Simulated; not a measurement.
**AlC: a trial structure relaxed**

Where does this trial cell of AlC go when cell and atoms are let free?

Computed with an electronic-structure code (DFT PBE, scalar-relativistic, plane waves, PAW, unless a step's input says otherwise).

1 further run of the same task is left out (it didn't finish).

## (1) The starting structure

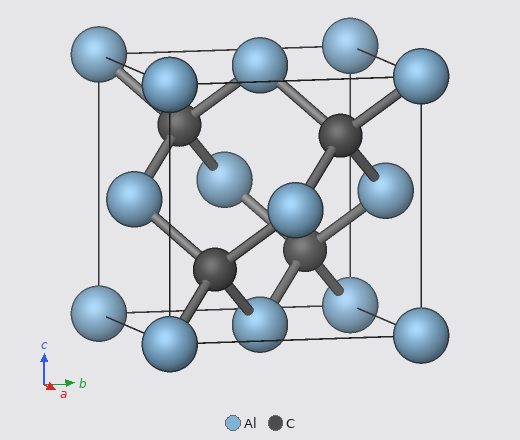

Start, viewed slightly off an axis; aluminium light blue, carbon dark grey. Atoms on the faces are drawn again on the opposite ones. The cell drawn here is the conventional one.

Structure file:

```
CELL_PARAMETERS angstrom
0.00000 2.47398 2.47398
2.47398 0.00000 2.47398
2.47398 2.47398 0.00000
ATOMIC_POSITIONS crystal
Al 0.00000 0.00000 0.00000
C 0.25000 0.25000 0.25000
```

The cell is invented: species swapped into a database cell of GaAs (F-43m, No. 216), with Al on the Ga sites and C on the As sites. Its size is a rough estimate.

## (2) The guess as it stands, on a coarse mesh

The input, input.yaml:

```yaml
crystal:
  lattice:
    - [0.0, 2.47398134, 2.47398134]
    - [2.47398134, 0.0, 2.47398134]
    - [2.47398134, 2.47398134, 0.0]
  atoms:
    - { symbol: Al, position: [0.0, 0.0, 0.0] }
    - { symbol: C, position: [0.25, 0.25, 0.25] }
basis:
  ecutwfc: 420
kpoints:
  mp_grid: { grid: [6, 6, 6] }
hamiltonian:
  xc: pbe
scf:
  occupations: { method: gaussian, width: 0.1 }
  lower_state_search: "off"
output:
  forces: true
  stress: true
  eigenvalues: true
```

The run is started by

```bash
$ dft run input.yaml --threads 1 --pin off --max-ram 2560MiB --backend cpu --events-out ev --progress --plain --runs-dir out
```

What it wrote, shortened:

```text
Warning: RAYON_NUM_THREADS=1 ignored (pool sized by the plan → 1); use --threads N
[...]
Pseudopotentials: kind: paw
Pseudopotential: Al, paw, valence charge 3, recommended cutoff 420 eV (normal), Al.paw
Pseudopotential: C, paw, valence charge 4, recommended cutoff 420 eV (normal), C.paw
Functional definition: PBE
[...]
Crystal: 2 atoms, lattice volume = 30.284 Å³
Basis set: ecut = 420 eV, 609 PW (Γ), exchange–correlation on 48×48×48 points (8 copies of the dense FFT grid, shifted against one another)
Bands: 8, of which v1, the nominal top of the filled ones, is band 4 counted from 1 (3 counted from 0)
Symmetry: 24 space group operations
Space group: F-43m (ITA 216), of the structure as read, at distance tolerance 3.1e-5 Å
k-points: 16 of 216 (time reversal used)
[...]
SCF iter   1: F=—  HF=-786.881520 eV  |F-HF|=—  |Δ(HF+E_count)|=         —  Δρ=1.52e-3  dr2=8.08e-4  ethr=1.77e-3  ⟨swp⟩=5.0  Hψ=925  notcnv=0
[...]
SCF iter   6: F=-786.881907 eV  HF=-786.881907 eV  |F-HF|=4.90e-9  |Δ(HF+E_count)|=   4.37e-7  Δρ=3.59e-6  dr2=2.41e-9  ethr=1.43e-9  ⟨swp⟩=5.3  Hψ=645  notcnv=0
[...]
SCF converged after 6 iterations
Free energy (F): -786.881907 eV
[...]
E sigma→0 (E₀):  -786.875596 eV
Entropy (-TS):   -0.012623 eV (-6.311 meV/atom)
Fermi energy:    3.989522 eV
[...]
--- Forces (eV/Å), atoms counted from 1 ---
  atom   1  Al     0.00000000    -0.00000000     0.00000000
  atom   2  C     -0.00000000     0.00000000    -0.00000000
[...]
--- Stress (GPa, compression-positive) ---
      -17.161503       0.000000       0.000000
       -0.000000     -17.161503      -0.000000
        0.000000      -0.000000     -17.161503
  P = ⅓ Tr σ = -17.1615 GPa (-171.615 kbar)
--- Band table (eV; the first three rows and the last of 16) ---
  k-point 0: bands = ["-7.1008", "4.9112", "4.9112", "4.9112", "8.1483", "12.7423", "12.7423", "12.7423"]
[...]
```

It took 0.52 s on 1 thread of Arm Neoverse V2, shared host; peak memory 0.25 GiB.

The probe gives pressure -17.2 GPa, largest force 0.00 eV/Å, gap on this mesh none (metal). A guess like this is first relaxed loosely on the coarse mesh.

## (3) Spin check on a coarse mesh

Edit input.yaml of step 2 so:

```diff
@@ -7,3 +7,3 @@
     - { symbol: Al, position: [0.0, 0.0, 0.0] }
-    - { symbol: C, position: [0.25, 0.25, 0.25] }
+    - { symbol: C, position: [0.25, 0.25, 0.25], spin: 1.0 }
 basis:
@@ -21 +21,4 @@
   eigenvalues: true
+  populations: true
+magnetization:
+  spin_polarized: true
```

The run is started by

```bash
$ dft run input.yaml --threads 1 --pin off --max-ram 2560MiB --backend cpu --events-out ev --progress --plain --runs-dir out
```

What it wrote, shortened:

```text
[...]
SCF converged after 22 iterations
Magnetization: 0.1269 μB (3.5635 up, 3.4365 down)
Absolute magnetization: 0.1286 μB (∫|ρ↑−ρ↓|, with the PAW one-centre terms)
Spin contamination: 0.0001 ħ² per cell (⟨S²⟩ above its minimum at these occupations)
Per-site moments (μB) at R_I (Å): [(0.005704556100155013, 0.8837939091830749), (0.07953114093538899, 0.8837939091830749)]
Free energy (F): -786.882280 eV
[...]
E sigma→0 (E₀):  -786.877408 eV
Entropy (-TS):   -0.009744 eV (-4.872 meV/atom)
Fermi energy:    4.005827 eV
[...]
--- Forces (eV/Å), atoms counted from 1 ---
  atom   1  Al     0.00000000    -0.00000000     0.00000000
  atom   2  C     -0.00000000     0.00000000    -0.00000000
[...]
--- Stress (GPa, compression-positive) ---
      -17.169844       0.000000       0.000000
       -0.000000     -17.169844      -0.000000
       -0.000000      -0.000000     -17.169844
  P = ⅓ Tr σ = -17.1698 GPa (-171.698 kbar)
--- Band table (eV; the first three rows and the last of 32) ---
  k-point 0 ↑: bands = ["-7.1505", "4.8440", "4.8440", "4.8440", "8.1154", "12.7258", "12.7258", "12.7258"]
[...]
--- Löwdin populations: 2 sites ---
  site symbol       q [e]    m [muB]
     0     Al      2.1918     0.0078
     1      C      4.7685     0.1181
  spilling = 0.005675 (of n_electrons = 7.000000)
```

Wall time 1.9 s (1 thread of Arm Neoverse V2, shared host); peak memory 0.25 GiB.

Per atom:

```csv
atom,moment in the atom's sphere (μB),Löwdin electrons
Al1,0.01,2.19
C2,0.08,4.77
```

The same cell is solved with trial moments on C. The largest site moment that stays is 0.08 μB and the cell's total 0.13 μB. The workflow keeps spin only above 0.25 μB on a site, so the next run goes without spin.

## (4) Coarse relaxation

Edit input.yaml of step 3 so:

```diff
@@ -7,3 +7,3 @@
     - { symbol: Al, position: [0.0, 0.0, 0.0] }
-    - { symbol: C, position: [0.25, 0.25, 0.25], spin: 1.0 }
+    - { symbol: C, position: [0.25, 0.25, 0.25] }
 basis:
@@ -21,4 +21,6 @@
   eigenvalues: true
-  populations: true
-magnetization:
-  spin_polarized: true
+relax:
+  adjacent_minimum: "off"
+  f_tol: 0.04
+  max_steps: 70
+  cell: { stress_tol: 0.4 }
```

The run is started by

```bash
$ dft run input.yaml --threads 1 --pin off --max-ram 2560MiB --backend cpu --events-out ev --progress --plain --runs-dir out
```

What it wrote:

```text
Warning: RAYON_NUM_THREADS=1 ignored (pool sized by the plan → 1); use --threads N
Engine: dft, aarch64-unknown-linux-gnu
[... 4 set-up lines as earlier in the session ...]
  parameter kappa = 0.804
  parameter beta = 0.06672455060314922
  exchange = pbe_x(kappa = kappa, mu = beta*pi^2/3)
  correlation = pbe_c(beta = beta)
Crystal: 2 atoms, lattice volume = 30.284 Å³
Basis set: ecut = 420 eV, 609 PW (Γ), exchange–correlation on 48×48×48 points (8 copies of the dense FFT grid, shifted against one another)
Bands: 8, of which v1, the nominal top of the filled ones, is band 4 counted from 1 (3 counted from 0)
[... 2 set-up lines as earlier in the session ...]
k-points: 16 of 216 (time reversal used)
Non-local potential: Al, projectors of the file, l = 0: 2, l = 1: 2, l = 2: 1
Non-local potential: C, projectors of the file, l = 0: 2, l = 1: 2, l = 2: 1
PAW form: soft (Blöchl's): semilocal exchange-correlation on the pseudo side does not see the compensation charge
PAW one-centre angular grid: Al, 110 points (default); XC on 64 Gauss nodes
PAW one-centre angular grid: C, 110 points (default); XC on 64 Gauss nodes
Initial density: superposition of atomic densities (neutral atoms: chi_scale 0, normalization atom), corrected by the library's trained network
Initial wavefunctions: pseudopotential atomic-orbital guess
Functional: x = pbe(κ = 0.804, μ = 0.2195149727645171), c = pbe(β = 0.06672455060314922)
SCF iter   1: F=—  HF=-786.881520 eV  |F-HF|=—  |Δ(HF+E_count)|=         —  Δρ=1.52e-3  dr2=8.08e-4  ethr=1.77e-3  ⟨swp⟩=5.0  Hψ=925  notcnv=0
preconditioner: auto → none  [insulator: Δε(μ)=0.331 eV  Ē_g=11.298 eV  σ=0.100 eV  W_gap=0.63  n_scr=0 (ndim 8)  ℏωp=17.9 eV  f_vac=0.000  D(μ)=2.52/eV (n_scr^D=26)  ε∞_Penn≈3.5]
SCF iter   2: F=—  HF=-786.881763 eV  |F-HF|=—  |Δ(HF+E_count)|=   2.43e-4  Δρ=8.13e-4  dr2=1.21e-4  ethr=1.15e-5  ⟨swp⟩=2.1  Hψ=298  notcnv=0
SCF iter   3: F=—  HF=-786.881860 eV  |F-HF|=—  |Δ(HF+E_count)|=   9.74e-5  Δρ=3.56e-4  dr2=2.22e-5  ethr=1.73e-6  ⟨swp⟩=2.1  Hψ=168  notcnv=0
SCF iter   4: F=—  HF=-786.881897 eV  |F-HF|=—  |Δ(HF+E_count)|=   3.72e-5  Δρ=1.53e-4  dr2=4.38e-6  ethr=3.17e-7  ⟨swp⟩=2.3  Hψ=173  notcnv=0
SCF iter   5: F=—  HF=-786.881907 eV  |F-HF|=—  |Δ(HF+E_count)|=   9.50e-6  Δρ=3.32e-5  dr2=2.29e-7  ethr=6.25e-8  ⟨swp⟩=2.4  Hψ=172  notcnv=0
SCF iter   6: F=-786.881907 eV  HF=-786.881907 eV  |F-HF|=4.90e-9  |Δ(HF+E_count)|=   4.37e-7  Δρ=3.59e-6  dr2=2.41e-9  ethr=1.43e-9  ⟨swp⟩=5.3  Hψ=645  notcnv=0
SCF 1 converged in 6 iterations: F = -786.881907 eV  dr2 = 2.41e-9
relax step   1: F+E_penalty+E_count = -786.88190735 eV  Δ(F+E_penalty+E_count) = +0.000e0 eV  max|allowed force component| = 2.220e-16 eV/Å  Δτ_max = 0.0000 Å  P = -17.162 GPa  Ω = 30.284 Å³  (6 SCF iters, dr2 threshold 1.00e-7 eV, accepted)
Crystal: 2 atoms, lattice volume = 26.697 Å³
Basis set: ecut = 420 eV, 531 PW (Γ), exchange–correlation on 48×48×48 points (8 copies of the dense FFT grid, shifted against one another)
Initial density: handed on by an earlier stage of this run
Initial wavefunctions: those handed on with the density
iter 1 solved again at ethr=1.41e-3 eV; its pass at ethr=3.10e-3 eV (dr2=9.84e-2 eV) is discarded
SCF iter   1: F=—  HF=-787.195990 eV  |F-HF|=—  |Δ(HF+E_count)|=         —  Δρ=1.63e-2  dr2=9.83e-2  ethr=1.41e-3  ⟨swp⟩=1.0  Hψ=1201  notcnv=0
preconditioner: auto → none  [insulator: Δε(μ)=0.360 eV  Ē_g=12.325 eV  σ=0.100 eV  W_gap=0.66  n_scr=0 (ndim 8)  ℏωp=19.0 eV  f_vac=0.000  D(μ)=2.65/eV (n_scr^D=26)  ε∞_Penn≈3.4]
SCF iter   2: F=—  HF=-787.166908 eV  |F-HF|=—  |Δ(HF+E_count)|=   2.91e-2  Δρ=4.60e-3  dr2=4.75e-3  ethr=1.40e-3  ⟨swp⟩=2.3  Hψ=245  notcnv=0
SCF iter   3: F=—  HF=-787.165287 eV  |F-HF|=—  |Δ(HF+E_count)|=   1.62e-3  Δρ=1.28e-3  dr2=3.72e-4  ethr=6.78e-5  ⟨swp⟩=2.3  Hψ=177  notcnv=0
SCF iter   4: F=—  HF=-787.165184 eV  |F-HF|=—  |Δ(HF+E_count)|=   1.03e-4  Δρ=1.37e-4  dr2=2.92e-6  ethr=5.31e-6  ⟨swp⟩=2.1  Hψ=180  notcnv=0
SCF iter   5: F=—  HF=-787.165231 eV  |F-HF|=—  |Δ(HF+E_count)|=   4.67e-5  Δρ=9.41e-6  dr2=2.72e-8  ethr=2.86e-9  ⟨swp⟩=6.3  Hψ=714  notcnv=0
SCF iter   6: F=-787.165231 eV  HF=-787.165231 eV  |F-HF|=1.85e-10  |Δ(HF+E_count)|=   1.06e-8  Δρ=7.25e-7  dr2=8.96e-11  ethr=3.89e-10  ⟨swp⟩=1.9  Hψ=412  notcnv=0
SCF 2 converged in 6 iterations: F = -787.165231 eV  dr2 = 8.96e-11
relax step   2: F+E_penalty+E_count = -787.16523076 eV  Δ(F+E_penalty+E_count) = -2.833e-1 eV  max|allowed force component| = 9.483e-17 eV/Å  Δτ_max = 0.0000 Å  P = -6.540 GPa  Ω = 26.697 Å³  energy of the carried Pulay correction = +4.216e-3 eV  (6 SCF iters, dr2 threshold 2.00e-7 eV, accepted)
Crystal: 2 atoms, lattice volume = 24.886 Å³
iter 1 solved again at ethr=5.07e-4 eV; its pass at ethr=3.10e-3 eV (dr2=3.55e-2 eV) is discarded
SCF iter   1: F=—  HF=-787.205677 eV  |F-HF|=—  |Δ(HF+E_count)|=         —  Δρ=1.04e-2  dr2=3.59e-2  ethr=5.07e-4  ⟨swp⟩=1.0  Hψ=1124  notcnv=0
preconditioner: auto → none  [insulator: Δε(μ)=0.396 eV  Ē_g=12.848 eV  σ=0.100 eV  W_gap=0.68  n_scr=0 (ndim 8)  ℏωp=19.7 eV  f_vac=0.000  D(μ)=2.70/eV (n_scr^D=26)  ε∞_Penn≈3.3]
SCF iter   2: F=—  HF=-787.194532 eV  |F-HF|=—  |Δ(HF+E_count)|=   1.11e-2  Δρ=2.52e-3  dr2=1.20e-3  ethr=5.07e-4  ⟨swp⟩=2.4  Hψ=244  notcnv=0
SCF iter   3: F=—  HF=-787.194058 eV  |F-HF|=—  |Δ(HF+E_count)|=   4.74e-4  Δρ=7.45e-4  dr2=1.13e-4  ethr=1.72e-5  ⟨swp⟩=2.4  Hψ=178  notcnv=0
SCF iter   4: F=—  HF=-787.194074 eV  |F-HF|=—  |Δ(HF+E_count)|=   1.56e-5  Δρ=9.56e-5  dr2=1.29e-6  ethr=1.61e-6  ⟨swp⟩=2.5  Hψ=180  notcnv=0
SCF iter   5: F=-787.194075 eV  HF=-787.194075 eV  |F-HF|=2.38e-9  |Δ(HF+E_count)|=   7.55e-7  Δρ=6.33e-6  dr2=1.21e-8  ethr=2.86e-9  ⟨swp⟩=5.4  Hψ=670  notcnv=0
SCF 3 converged in 5 iterations: F = -787.194075 eV  dr2 = 1.21e-8
relax step   3: F+E_penalty+E_count = -787.19407454 eV  Δ(F+E_penalty+E_count) = -2.884e-2 eV  max|allowed force component| = 1.272e-16 eV/Å  Δτ_max = 0.0000 Å  P = +2.365 GPa  Ω = 24.886 Å³  energy of the carried Pulay correction = +6.554e-3 eV  (5 SCF iters, dr2 threshold 2.00e-7 eV, accepted)
Crystal: 2 atoms, lattice volume = 25.311 Å³
iter 1 solved again at ethr=3.30e-5 eV; its pass at ethr=3.10e-3 eV (dr2=2.31e-3 eV) is discarded
SCF iter   1: F=—  HF=-787.197289 eV  |F-HF|=—  |Δ(HF+E_count)|=         —  Δρ=2.62e-3  dr2=2.35e-3  ethr=3.30e-5  ⟨swp⟩=1.0  Hψ=1034  notcnv=0
preconditioner: auto → none  [insulator: Δε(μ)=0.403 eV  Ē_g=12.650 eV  σ=0.100 eV  W_gap=0.68  n_scr=0 (ndim 8)  ℏωp=19.5 eV  f_vac=0.000  D(μ)=2.67/eV (n_scr^D=26)  ε∞_Penn≈3.4]
SCF iter   2: F=—  HF=-787.196569 eV  |F-HF|=—  |Δ(HF+E_count)|=   7.20e-4  Δρ=6.39e-4  dr2=7.92e-5  ethr=3.30e-5  ⟨swp⟩=2.2  Hψ=174  notcnv=0
SCF iter   3: F=—  HF=-787.196594 eV  |F-HF|=—  |Δ(HF+E_count)|=   2.57e-5  Δρ=1.88e-4  dr2=7.17e-6  ethr=1.13e-6  ⟨swp⟩=2.3  Hψ=175  notcnv=0
SCF iter   4: F=-787.196592 eV  HF=-787.196592 eV  |F-HF|=4.34e-8  |Δ(HF+E_count)|=   2.49e-6  Δρ=2.12e-5  dr2=7.02e-8  ethr=2.86e-9  ⟨swp⟩=3.6  Hψ=597  notcnv=0
SCF 4 converged in 4 iterations: F = -787.196592 eV  dr2 = 7.02e-8
relax step   4: F+E_penalty+E_count = -787.19659204 eV  Δ(F+E_penalty+E_count) = -2.518e-3 eV  max|allowed force component| = 1.388e-16 eV/Å  Δτ_max = 0.0000 Å  P = -0.012 GPa  Ω = 25.311 Å³  energy of the carried Pulay correction = +5.991e-3 eV  (4 SCF iters, dr2 threshold 2.00e-7 eV, accepted)
Initial wavefunctions: pseudopotential atomic-orbital guess (no wavefunctions were taken with the density)
iter 1 solved again at ethr=1.01e-7 eV; its pass at ethr=3.10e-3 eV (dr2=7.04e-6 eV) is discarded
SCF iter   1: F=—  HF=-787.193731 eV  |F-HF|=—  |Δ(HF+E_count)|=         —  Δρ=3.71e-4  dr2=4.93e-6  ethr=1.01e-7  ⟨swp⟩=2.8  Hψ=1266  notcnv=0
preconditioner: auto → none  [insulator: Δε(μ)=0.400 eV  Ē_g=12.663 eV  σ=0.100 eV  W_gap=0.68  n_scr=0 (ndim 8)  ℏωp=19.5 eV  f_vac=0.000  D(μ)=2.67/eV (n_scr^D=26)  ε∞_Penn≈3.4]
SCF iter   2: F=—  HF=-787.193803 eV  |F-HF|=—  |Δ(HF+E_count)|=   7.14e-5  Δρ=1.84e-4  dr2=1.06e-6  ethr=7.04e-8  ⟨swp⟩=2.2  Hψ=179  notcnv=0
SCF iter   3: F=—  HF=-787.193806 eV  |F-HF|=—  |Δ(HF+E_count)|=   3.26e-6  Δρ=5.02e-5  dr2=1.86e-7  ethr=1.52e-8  ⟨swp⟩=2.5  Hψ=178  notcnv=0
SCF iter   4: F=-787.193806 eV  HF=-787.193806 eV  |F-HF|=1.74e-9  |Δ(HF+E_count)|=   3.49e-7  Δρ=3.83e-6  dr2=1.13e-9  ethr=1.83e-11  ⟨swp⟩=3.0  Hψ=473  notcnv=0
SCF 5 converged in 4 iterations: F = -787.193806 eV  dr2 = 1.13e-9
relax step   5: F+E_penalty+E_count = -787.19380621 eV  Δ(F+E_penalty+E_count) = +2.786e-3 eV  max|allowed force component| = 1.411e-16 eV/Å  Δτ_max = 0.0000 Å  P = -0.197 GPa  Ω = 25.311 Å³  stress off target by 1.97e-1 GPa  SCF on the basis re-selected at this cell (its energy is not comparable with the rows above)  (4 SCF iters)
basis re-selected at this cell: Δ(F+E_penalty+E_count) = +2.786e-3 eV, ΔP = -0.185 GPa vs the last step (what re-selecting the basis moved, of the pressure what is left beyond the Pulay correction that the steps carried, after the strain that the cell walked since its last selection, with what the two solves' SCF thresholds leave and, on support functions, any second-order correction that the steps lacked; it is no measure of the basis error at this ecutwfc). This SCF's stress stands 1.97e-1 GPa from its target on what of the cell is left free (relax.cell.stress_tol is 4.00e-1 GPa) and its largest allowed force component is 1.41e-16 eV/Å (relax.f_tol is 4.00e-2 eV/Å): within both
SCF converged after 4 iterations
Free energy (F): -787.193806 eV
Harris-Foulkes:  -787.193806 eV  (|F-HF|=1.74e-9)
Internal energy: -787.180454 eV  (E = F + TS)
E sigma→0 (E₀):  -787.187130 eV
Entropy (-TS):   -0.013352 eV (-6.676 meV/atom)
Fermi energy:    5.514932 eV
--- Per-component energies (eV) ---
  E_band       = 9.085348
  E_kinetic    = 109.843306
  E_local      = -108.054949  (includes V_loc(G=0)·N_el)
  E_nonlocal   = 37.728722
  E_hartree    = 33.440514
  E_xc         = -87.159169
  E_vxc        = -87.605309  (∫ρ·V_xc dr)
  E_paw        = -566.183870  (= ΣΔE_a)
  E_vpaw       = -9.707535  (= ΣTr[D̂ρ^β])
  E_aug_tail   = 0.000005  (compensation charges beyond the density's cutoff)
  E_ewald      = -206.795014
  E_smearing   = -0.013352  (= −TS)
  E_closure    = 0.000000  (closes the sum)
  Σ components = -787.193806   (vs F -787.193806, Δ=0.00e0)
--- Forces (eV/Å), atoms counted from 1 ---
  atom   1  Al     0.00000000    -0.00000000     0.00000000
  atom   2  C     -0.00000000     0.00000000     0.00000000
  max |Σ_I F_I| component: 5.55e-17 eV/Å
--- Stress (GPa, compression-positive) ---
       -0.196943       0.000000       0.000000
        0.000000      -0.196943      -0.000000
        0.000000       0.000000      -0.196943
  P = ⅓ Tr σ = -0.1969 GPa (-1.969 kbar)
--- Band table (eV; the first three rows and the last of 16) ---
  k-point 0: bands = ["-6.5057", "6.5417", "6.5417", "6.5417", "11.3067", "15.5964", "15.5964", "15.5964"]
  k-point 1: bands = ["-6.0784", "4.7629", "6.3657", "6.3657", "12.2629", "15.2704", "15.8927", "15.8927"]
  k-point 2: bands = ["-4.9320", "1.9030", "6.0630", "6.0630", "12.5450", "15.3072", "15.3072", "15.4370"]
  k-point 15: bands = ["-3.0624", "1.6559", "3.3925", "3.6441", "10.7088", "14.3252", "17.3004", "17.8219"]
--- Relaxed structure (4 steps of the walk, 4 accepted, 1 SCFs on fresh bases) ---
  F+E_penalty+E_count = -787.19380621 eV   max|allowed force component| = 1.411e-16 eV/Å   (the final SCF, on the basis selected at the relaxed cell)
  cell:  # Å, volume = 25.3114 Å³
    - [6.62413678835823e-34, 2.3303897940631355, 2.3303897940631355]
    - [2.3303897940631355, -6.368452543138007e-35, 2.3303897940631355]
    - [2.3303897940631355, 2.3303897940631355, 1.9108415799852595e-34]
  atoms:
    - { symbol: Al, position: [1.2974565283687172e-35, -9.082195698581035e-35, 3.892369585106161e-35] }
    - { symbol: C, position: [0.25, 0.25, 0.25] }
```

Wall time 2.6 s (1 thread of Arm Neoverse V2, shared host); peak memory 0.26 GiB.

Relaxation path:

| step | E - E(step 1) (eV/cell) | largest force component (eV/Å) | pressure (GPa) | volume (Å³) |
| --- | --- | --- | --- | --- |
| 1 | 0.0000 | 0.0000 | -17.16 | 30.28 |
| 2 | -0.2833 | 0.0000 | -6.54 | 26.70 |
| 3 | -0.3122 | 0.0000 | 2.36 | 24.89 |
| 4 | -0.3147 | 0.0000 | -0.01 | 25.31 |
| 5 | -0.3119 | 0.0000 | -0.20 | 25.31 |

Step 1 is the start. Step 5 repeats the geometry before it on a plane-wave basis chosen anew for that cell, so its energy need not be comparable with the rows above.

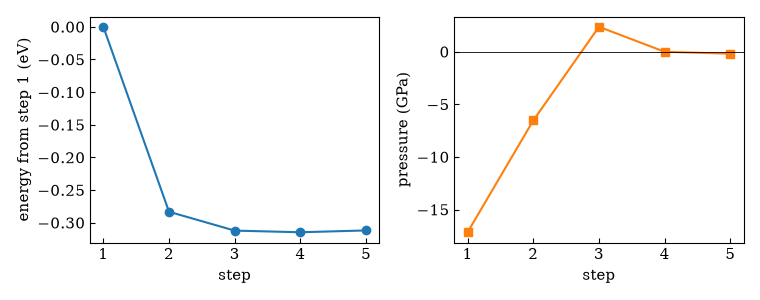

Energy and pressure along the relaxation.

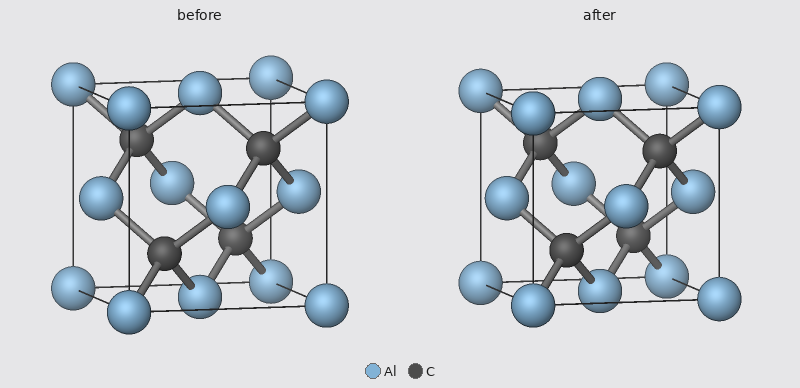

Before and after, at one scale.

Lengths and angles in the start's conventional setting:

|  | before | after | change |
| --- | --- | --- | --- |
| a (Å) | 4.948 | 4.661 | -5.8 % |
| b (Å) | 4.948 | 4.661 | -5.8 % |
| c (Å) | 4.948 | 4.661 | -5.8 % |
| volume (Å³/atom) | 15.14 | 12.66 | -16.4 % |
| shortest distance (Å) | 2.143 | 2.018 | -5.8 % |
| space group (0.01 Å) | F-43m | F-43m | same |

Forces and stress were held to the start's 24 operations: a distortion of lower symmetry was not tested.

## (5) Spin check on a coarse mesh

The input, input.yaml:

```yaml
crystal:
  lattice:
    - [0.0, 2.3303897941, 2.3303897941]
    - [2.3303897941, 0.0, 2.3303897941]
    - [2.3303897941, 2.3303897941, 0.0]
  atoms:
    - { symbol: Al, position: [0.0, 0.0, 0.0] }
    - { symbol: C, position: [0.75, 0.75, 0.75], spin: 1.0 }
basis:
  ecutwfc: 420
kpoints:
  mp_grid: { grid: [6, 6, 6] }
hamiltonian:
  xc: pbe
scf:
  occupations: { method: gaussian, width: 0.1 }
  lower_state_search: "off"
output:
  forces: true
  stress: true
  eigenvalues: true
  populations: true
magnetization:
  spin_polarized: true
```

The run is started by

```bash
$ dft run input.yaml --threads 1 --pin off --max-ram 2560MiB --backend cpu --events-out ev --progress --plain --runs-dir out
```

What it wrote, shortened:

```text
[...]
SCF converged after 49 iterations
Magnetization: 0.1403 μB (3.5702 up, 3.4298 down)
Absolute magnetization: 0.1419 μB (∫|ρ↑−ρ↓|, with the PAW one-centre terms)
Spin contamination: 0.0001 ħ² per cell (⟨S²⟩ above its minimum at these occupations)
Per-site moments (μB) at R_I (Å): [(0.006575442284183041, 0.832497914494367), (0.08395762037671743, 0.832497914494367)]
Free energy (F): -787.194542 eV
[...]
E sigma→0 (E₀):  -787.189678 eV
Entropy (-TS):   -0.009727 eV (-4.864 meV/atom)
Fermi energy:    5.539338 eV
[...]
--- Forces (eV/Å), atoms counted from 1 ---
  atom   1  Al    -0.00000000     0.00000000    -0.00000000
  atom   2  C      0.00000000    -0.00000000     0.00000000
[...]
--- Stress (GPa, compression-positive) ---
       -0.212208      -0.000000       0.000000
       -0.000000      -0.212208      -0.000000
        0.000000      -0.000000      -0.212208
  P = ⅓ Tr σ = -0.2122 GPa (-2.122 kbar)
--- Band table (eV; the first three rows and the last of 32) ---
  k-point 0 ↑: bands = ["-6.5605", "6.4653", "6.4653", "6.4653", "11.2690", "15.5742", "15.5742", "15.5742"]
[...]
--- Löwdin populations: 2 sites ---
  site symbol       q [e]    m [muB]
     0     Al      2.1123     0.0087
     1      C      4.8456     0.1305
  spilling = 0.006008 (of n_electrons = 7.000000)
```

Wall time 4.4 s (1 thread of Arm Neoverse V2, shared host); peak memory 0.25 GiB.

Site by site:

```csv
atom,moment in the atom's sphere (μB),Löwdin electrons
Al1,0.01,2.11
C2,0.08,4.85
```

The same cell is solved with trial moments on C. The largest site moment that stays is 0.08 μB and the cell's total 0.14 μB. The workflow keeps spin only above 0.25 μB on a site, so the next run goes without spin.

(Part 1 of 2 ends here.)
